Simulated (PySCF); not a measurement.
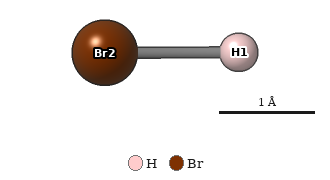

The structure as given in the input (ball-and-stick view, seen on its broad side; atoms are numbered from 1 in the order of the input).

**What a change does: single-point calculation on HBr**

System: HBr.
Method of run 1: RKS PBE-D4/def2-TZVPP, density fitting (PySCF 2.14.0).

The geometry comes from this level: PBE0-D4/def2-TZVP. Text and figures count atoms from 1; the logs count them from 0 in places.

**Input, run 1**
```python
import json, numpy as np
from pyscf import gto, scf, dft, mp, cc
EV, BOHR = 27.211386245988, 0.529177210903
mol = gto.M(atom="""
H 0.386427 0.514598 1.635507
Br 0.515519 0.670827 3.041837
""", basis="def2-tzvpp", charge=0, spin=0, max_memory=7225, verbose=0)
def mean_field(mol, dm=None):
    mf = dft.RKS(mol, xc="pbe").density_fit()
    mf.conv_tol = 1e-9; mf.grids.level = 4
    mf.kernel(dm0=dm)
    if not mf.converged: mf = mf.newton().run(mf.mo_coeff, mf.mo_occ)
    assert mf.converged
    return mf
def d4(mol):
    from pyscf.dispersion.dftd4 import DFTD4Dispersion
    real = gto.M(atom=[(mol.atom_pure_symbol(i), mol.atom_coord(i)) for i in range(2)], unit='B', charge=mol.charge, spin=None, basis='def2-svp', verbose=0)
    r = DFTD4Dispersion(real, xc="pbe", atm=True).get_dispersion(grad=True); return r["energy"], r["gradient"]
def energy_and_gradient(mol, dm=None):
    mf = mean_field(mol, dm); e, g = d4(mol)
    return mf, (mf.e_tot + e) * EV, (mf.nuc_grad_method().kernel()[:2] + g) * EV / BOHR
out = {}
mf = mean_field(mol); e = d4(mol)[0]
out.update(energy=(mf.e_tot + e) * EV, converged=True, dispersion=e * EV)
out['s2'] = mf.spin_square()[0]; out['nelec'] = mol.nelec
print(f"Total energy {out['energy']:.6f} eV, <S^2> {out['s2']:.4f}")
json.dump(out, open("out.json", "w"), default=float)
```

Launched with:
```bash
OMP_NUM_THREADS=4 python run.py
```

Hardware: 4 threads of Oxide Virtual Turin-like, 27 GiB of memory available, shared host.

**Output (run 1)**
```
Total energy -70052.144966 eV, <S^2> 0.0000
```

The input of run 2 differs as follows (lines with − go, lines with + come):
```diff
-    mf = dft.RKS(mol, xc="pbe").density_fit()
+    mf = dft.RKS(mol, xc="pbe0").density_fit()
-    r = DFTD4Dispersion(real, xc="pbe", atm=True).get_dispersion(grad=True); return r["energy"], r["gradient"]
+    r = DFTD4Dispersion(real, xc="pbe0", atm=True).get_dispersion(grad=True); return r["energy"], r["gradient"]
```

Predict how the results change.

The total energies belong to different models, so their difference says nothing on which is more stable or more accurate. The functional changes from PBE to PBE0.

**Output (run 2)**
```
Total energy -70054.601030 eV, <S^2> 0.0000
```

**The two runs side by side**

| quantity | run 1 | run 2 |
| --- | --- | --- |
| outcome | converged | converged |
| total energy (hartree) | −2574.368844 | −2574.459103 |
| basis functions | 62 | 62 |
| wall time (shared host) | 2.7 s | 3.5 s |
